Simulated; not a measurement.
# Structure: Tetragonal AgI monolayer

Tetragonal AgI monolayer; a = 4.326 Å in the plane. This is the relaxed structure, by PBE with D3(BJ) dispersion.

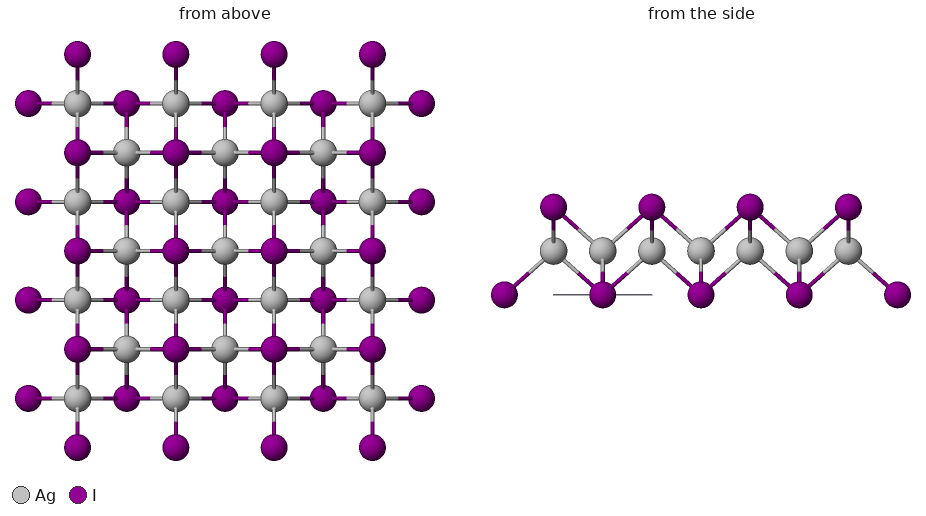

From bottom to top the planes hold I, Ag, I, and the layer measures 3.86 Å from the lowest to the highest nuclei. Around each Ag lie four I, 2.90 Å away.

Run time: 1.9 min on 2 threads of Arm Neoverse V2, shared host (cell relaxation, PBE-D3(BJ), AgI, 4 atoms, k-mesh 8×8×1, cutoff 420 eV).
